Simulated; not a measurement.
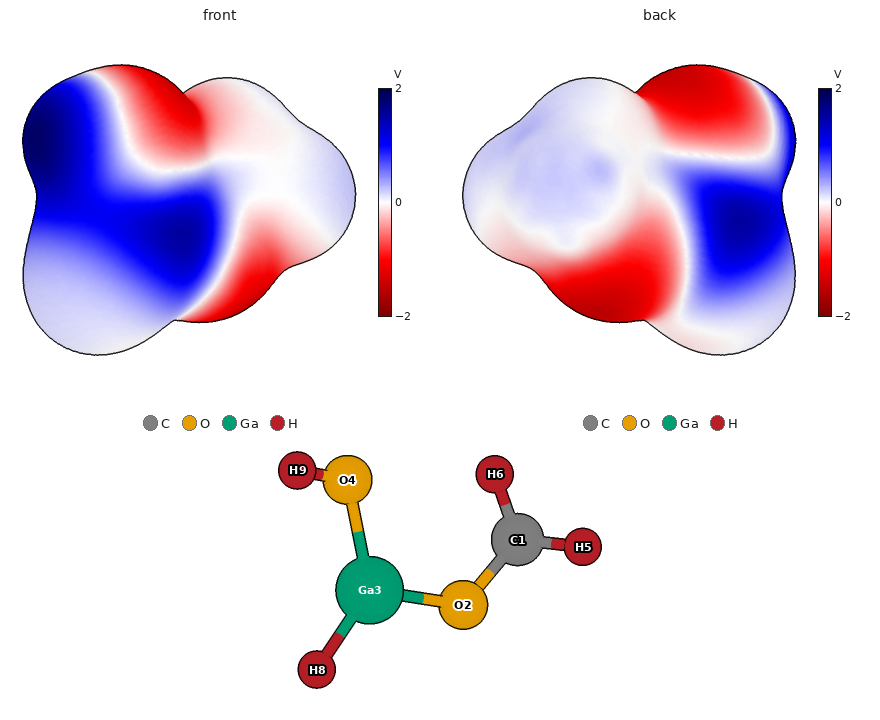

The picture shows: CH$_{5}$GaO$_{2}$ (SMILES C[O][GaH][OH]). The electrostatic potential painted on the density surface at 0.001 e/bohr³, seen from the front and from behind; red is negative and blue positive. The bare structure is drawn below in the same view.

The calculation used RKS B3LYP/def2-SVP.

```xyz
9

C    -0.1444    1.4620   -0.5011
O     0.2999    0.2252   -1.0100
Ga    0.3323   -1.3230   -0.1303
O    -0.2790   -1.1994    1.5508
H     0.6886    2.1895   -0.4829
H    -0.5544    1.3919    0.5230
H    -0.9325    1.8785   -1.1553
H     0.8543   -2.5981   -0.8424
H    -0.2648   -2.0265    2.0482
```

Where is the surface potential most negative and most positive?

Answer. The most negative region (about −1.5 V) lies over O2, the most positive (about +1.8 V) over H9. O2 is a likely acceptor of a hydrogen bond.

The B3LYP/def2-SVP relaxation behind this (9 atoms in its input) took 31 s on 2 threads of Arm Neoverse N1, with a peak memory of 0.23 GiB. The host was shared, and the program was a development build.
